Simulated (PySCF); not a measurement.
**1,3-Pentadiene, (Z)- (C₅H₈): electronic excitations at several levels of theory**

The runs use PySCF 2.14.0, with density-fitted response routines of our own; the level of theory stands in each step. All values are computed, except where a source is named. Atoms count from 0, in the outputs and in this text.

### Step 1. Starting geometry

13 atoms, charge 0, multiplicity 1; geometry from: MMFF94s.

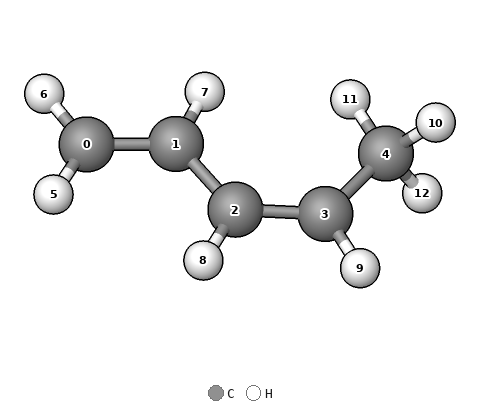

As it starts; carbon grey, hydrogen white, atoms numbered; sticks join atoms by distance.

### Step 2. Optimising the geometry at PBE0-D3(BJ)/def2-SVP

The job: settings as JSON, then the geometry in Å.

```
{"job": {"xc": "PBE0", "basis": "def2-SVP", "d3": "d3bj", "grid": 1, "kind": "geom"}, "charge": 0, "multiplicity": 1}
C      2.249294    -0.746232    -0.755845
C      1.027940    -0.566107    -0.238662
C      0.266824     0.643926    -0.437097
C     -0.958724     0.905044     0.043736
C     -1.834113     0.035607     0.888072
H      2.741228     0.011041    -1.357779
H      2.788678    -1.672231    -0.582733
H      0.594660    -1.365924     0.354513
H      0.744036     1.417160    -1.039336
H     -1.391653     1.874186    -0.202361
H     -2.058214     0.544886     1.830676
H     -1.390270    -0.932638     1.128363
H     -2.779686    -0.148716     0.368452
```

Run with:

```
$ OMP_NUM_THREADS=1 python probes_run.py task.json out
```

This one command runs all jobs of the session in turn.

**Question.** How long does this first job take on 1 thread of Intel Xeon Platinum 8488C, shared host, and how much memory does it need?

About 31 s, with a peak of 0.44 GiB.
